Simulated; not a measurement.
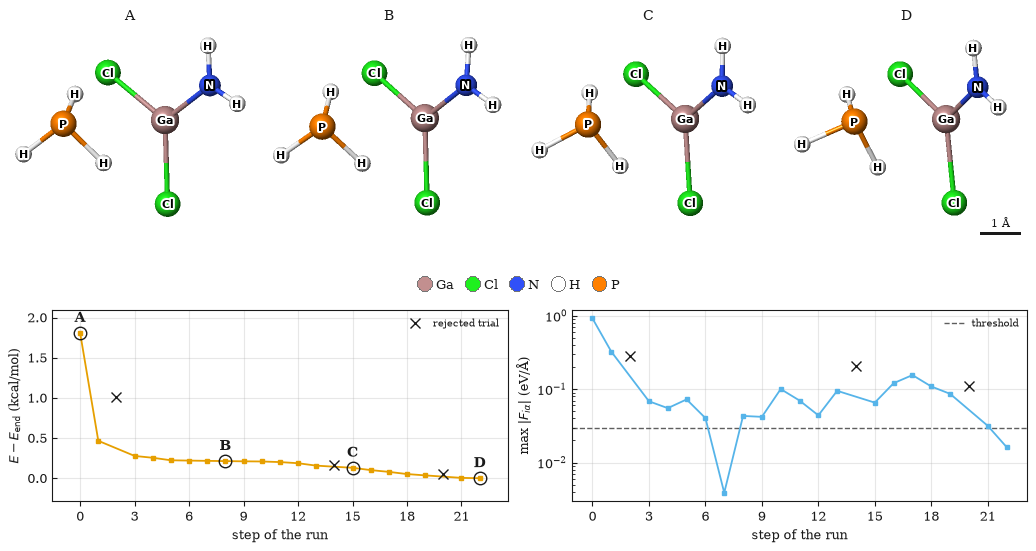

Frames of a relaxation of GaPNH$_{5}$Cl$_{2}$, marked on the history of the run. The picture is a ball-and-stick view, seen from a free direction.

The run was meant to prepare an end point of a later path (reaction) calculation, from a guessed geometry; whether the relaxed structure still is that end point isn't judged here.

Computed with RKS PBE0-D4/def2-SVP. Set-up: no spin polarisation; force threshold 0.03 eV/Å; at most 50 steps.

> Describe the path.

The energy falls by 1.81 kcal/mol in 19 accepted moves (22 points after the start). The largest force component goes from 0.92 to 0.016 eV/Å. The line search rejected the trial steps at points 2, 14, 20 of the run, counted from 0. The forces were under the threshold at step 7 (counted from 0), but the run went on from there. The atom that moves furthest after the best rigid fit is an H atom (0.76 Å). Largest moves by element: H 0.76 Å, Cl 0.60 Å, P 0.37 Å, Ga 0.26 Å, N 0.25 Å. Among the contacts that change: Cl–Ga 2.209 → 2.135 Å, Ga–P 3.490 → 3.558 Å. Bond angles that change, for instance: Cl–Ga–N 118.0° → 120.6°, Cl–Ga–N 123.1° → 120.6°. From step 0 to 8: a Cl atom moves most (0.28 Å), energy −1.59 kcal/mol. From step 8 to 15: an H atom moves most (0.30 Å), energy −0.08 kcal/mol. From step 15 to 22: an H atom moves most (0.38 Å), energy −0.13 kcal/mol.

```tsv
step	E − E(0), kcal/mol	largest force component, eV/Å	note
0	0.00	0.9209	
1	-1.34	0.3246	
2	-0.80	0.2842	rejected
3	-1.53	0.0685	
4	-1.55	0.0552	
5	-1.58	0.0726	
6	-1.59	0.0404	
7	-1.59	0.0039	
8	-1.59	0.0432	
9	-1.60	0.0420	
10	-1.60	0.1004	
11	-1.61	0.0701	
12	-1.62	0.0440	
13	-1.65	0.0951	
14	-1.64	0.2094	rejected
15	-1.68	0.0656	
16	-1.71	0.1208	
17	-1.73	0.1558	
18	-1.76	0.1090	
19	-1.77	0.0865	
20	-1.75	0.1091	rejected
21	-1.80	0.0317	
22	-1.81	0.0163
```

Limits of the set-up: the start holds two separate molecules, 2.6 Å apart at their closest, whose relative position is a soft coordinate.

The PBE0-D4/def2-SVP relaxation behind this (10 atoms in its input) took 55 s of wall time on 4 threads of Arm Neoverse V2, with a peak memory of 0.36 GiB. Launch command: `dft run input.yaml --threads 4 --pin off --max-ram 5120MiB --backend cpu --events-out ev --progress --plain --runs-dir out`. The host was shared, and the program was a development build.
